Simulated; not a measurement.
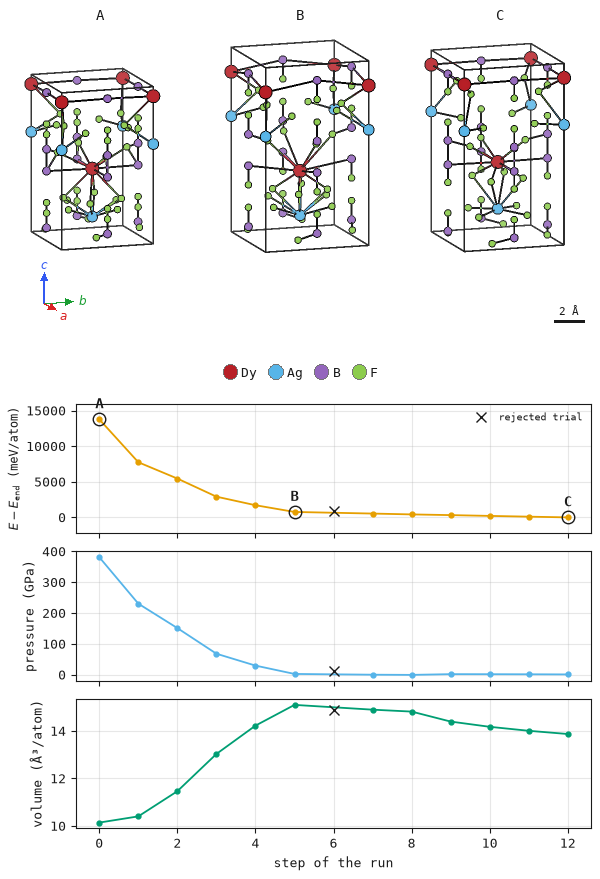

Frames of a relaxation of a crystal of DyAgB4F16 (built on the drawn start type), marked on the history of the run. A ball-and-stick model of the conventional cell (2 times the calculation's cell), seen slightly off an axis. Lengths and directions refer to the drawn axes.

Level of theory: DFT PBE, scalar-relativistic, plane waves, PAW. Set-up: plane-wave cutoff 420 eV; k-point mesh 6 × 6 × 6; occupations gaussian; smearing width 0.05 eV; collinear spin; cell and atoms relaxed; force threshold 0.01 eV/Å; at most 60 steps.

### What happens along the run?

The run was cut off at its time limit before the relaxation converged, so the last structure is only a point on the way. The largest moves relative to the cell, 1.18 Å, are those of F atoms. Largest moves by element: F 1.18 Å, Ag 0.34 Å, B 0.32 Å, Dy 0.24 Å. Cell: a = b 6.451 → 7.019 Å (+8.8 %), c 10.723 → 12.389 Å (+15.5 %). Volume +36.8 %. Among the contacts that change: B–F 1.723 → 3.335 Å, F–F 1.507 → 2.963 Å, F–F 0.718 → 2.085 Å, F–F 1.546 → 2.519 Å. New bonds form: B–F (2.15 → 1.20 Å). Bonds break: F–F (0.72 → 2.09 Å). Bond angles that change, for instance: F–Ag–F 141.9° → 171.3°, Dy–F–B 162.7° → 146.9°, F–Ag–F 83.9° → 89.7°. The space group stays I4 (No. 79). Over 11 accepted moves (12 points after the start) the energy falls by 13784 meV per atom. Largest force component: 380 eV/Å at the start, 1.2 eV/Å at the end. The pressure goes from 381.34 to 1.14 GPa. The line search rejected the trial step at point 6 of the run. From step 0 to 5: the Dy atom moves most (0.92 Å), volume +48.9 %, energy −13019 meV per atom. From step 5 to 12: F atoms move most (0.94 Å), volume −8.1 %, energy −765 meV per atom.

```tsv
step	E − E(0), meV/atom	largest force component, eV/Å	pressure, GPa	volume, Å³/atom	note
0	0.00	378.6410	381.34	10.142	
1	-6034.59	89.1918	230.58	10.404	
2	-8327.67	53.1164	151.42	11.464	
3	-10870.98	28.8618	68.25	13.033	
4	-12073.89	30.0337	29.76	14.226	
5	-13018.95	18.6231	2.67	15.100	
6	-12947.86	34.9261	12.26	14.891	rejected
7	-13246.23	9.7224	0.21	14.899	
8	-13365.04	4.7813	-0.40	14.818	
9	-13463.76	3.0981	2.00	14.397	
10	-13574.86	1.6604	1.83	14.177	
11	-13682.38	1.5162	1.56	14.009	
12	-13783.73	1.2335	1.14	13.873
```

Limits of the set-up: 4f states are treated without a Hubbard U.

Time and hardware: the PBE cell relaxation behind this (22 atoms in its input) was stopped at its time limit after 30 min of wall time on 8 threads of Intel Xeon Platinum 8488C (Sapphire Rapids), with a peak memory of 4.8 GiB. Command: `dft run input.yaml --threads 8 --pin off --max-ram 14336MiB --backend cpu --events-out ev --progress --plain --runs-dir out`. The host was shared, and the program was a development build.
